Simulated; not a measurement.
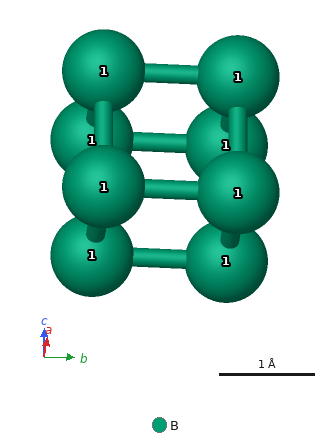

The structure (ball-and-stick view of the cell of the calculation, seen at an oblique angle; atoms are numbered from 1 in the order of the input). An atom can appear more than once, as a periodic image. Near neighbours in the periodic cell (some may lie outside the picture): B has 6 B at 1.42 Å.

Run report: B, single-point calculation

System: B (1 atom in the cell).
Method: DFT, PBEsol, all-electron LAPW.

The run did not end well. Figures and captions count atoms from 1; the log counts them from 0 in places.

The input
```yaml
crystal:
  lattice:
    - [1.4175310003, 0.0, 0.0]
    - [0.0, 1.4175310003, 0.0]
    - [0.0, 0.0, 1.4175310003]
  atoms:
    - { symbol: B, position: [0.0, 0.0, 0.0] }
  symmetry: { detect: false }
kpoints:
  mp_grid: { grid: [20, 20, 20] }
  band_path:
    path:
      - [0.0, 0.0, 0.0]
      - [0.0, 0.5, 0.0]
      - [0.5, 0.5, 0.0]
      - [0.0, 0.0, 0.0]
      - [0.5, 0.5, 0.5]
      - [0.0, 0.5, 0.0]
      - [0.5, 0.5, 0.5]
      - [0.5, 0.5, 0.0]
    npoints: 8
scf:
  occupations: { method: fermi_dirac, width: 0.1 }
hamiltonian:
  xc: pbesol
  pseudopotentials: { kind: all_electron, lapw: { basis_error: 0.001 } }
output:
  forces: true
  stress: true
  eigenvalues: true
  populations: true
```

Run on 1 thread of Arm Neoverse V1, 112 GiB of memory available, shared host.

Command:
```bash
dft run input.yaml --threads 1 --pin off --max-ram 2048MiB --backend cpu --events-out ev --progress --plain --runs-dir out
```

The program's output
```
B: projections on atomic orbitals take those of the free atom 1s2 2s2 2p1, of charge +0.00 (hamiltonian.pseudopotentials.projection_atoms)
LAPW: plane waves up to 11.554 Å⁻¹, error target 1.0e-3 eV per atom; small_component_spin mean_spin; B in spheres of 0.709 Å, 5 of its electrons in bands, Dirac shells [] (how accurate: hamiltonian.pseudopotentials.lapw.basis_error, Limitations)
Engine: dft, aarch64-unknown-linux-gnu
Pseudopotentials: kind: all_electron
Pseudopotential: B, LAPW, valence charge 5, lapw/all_electron/scalar/gaussian/B, Koelling and Harmon's equation, gaussian nucleus
Functional definition: PBEsol
  exchange = pbesol_x
  correlation = pbesol_c
Crystal: 1 atoms, lattice volume = 2.848 Å³
Basis set: ecut = 508.5811504872973 eV, 81 PW (Γ), exchange–correlation at level 2
Bands: 7, of which v1, the nominal top of the filled ones, is band 3 counted from 1 (2 counted from 0)
Symmetry: 1 space group operations
k-points: 4004 of 8000 (time reversal used)
Non-local potential: B, projectors of the file, none
Initial density: superposition of atomic densities (chi_scale 0.1, normalization cell)
Initial wavefunctions: plane waves of lowest kinetic energy (no species holds an atomic orbital)
Functional: x = pbesol(κ = 0.804, μ = 0.12345679012345678), c = pbesol(β = 0.046)
iter 1 solved again at ethr=3.43e-3 eV; its pass at ethr=1.00e-1 eV (dr2=1.71e-1 eV) is discarded
SCF iter   1: F=—  HF=-666.561257 eV  |F-HF|=—  |Δ(HF+E_count)|=         —  Δρ=1.22e-1  dr2=1.71e-1  ethr=3.43e-3  ⟨swp⟩=2.0  Hψ=217940  notcnv=0
preconditioner: auto → none  [metal: Δε(μ)=0.074 eV  Ē_g=41.309 eV  σ=0.100 eV  W_gap=0.18  n_scr=0 (ndim 8)  ℏωp=38.1 eV  f_vac=0.000  D(μ)=0.29/eV (n_scr^D=0)]
SCF iter   2: F=—  HF=-666.502743 eV  |F-HF|=—  |Δ(HF+E_count)|=   5.85e-2  Δρ=5.55e-2  dr2=3.56e-2  ethr=3.42e-3  ⟨swp⟩=2.0  Hψ=82438  notcnv=0
iter 3 solved again at ethr=1.69e-7 eV; its pass at ethr=7.12e-4 eV (dr2=8.44e-6 eV) is discarded
SCF iter   3: F=—  HF=-666.489250 eV  |F-HF|=—  |Δ(HF+E_count)|=   1.35e-2  Δρ=1.02e-3  dr2=8.44e-6  ethr=1.69e-7  ⟨swp⟩=2.8  Hψ=140625  notcnv=0
```

Outcome

```csv
quantity,value
outcome,stopped at the time limit
space group (tolerance 0.01 Å),Pm-3m (221)
wall time,2.2 min
peak memory,1 GiB
```

Settings chosen away from the usual ones: scf.occupations.method = "fermi_dirac", scf.occupations.width = 0.1, crystal.symmetry = {"detect": false}. The run was cut off by its time limit, so the output is incomplete.
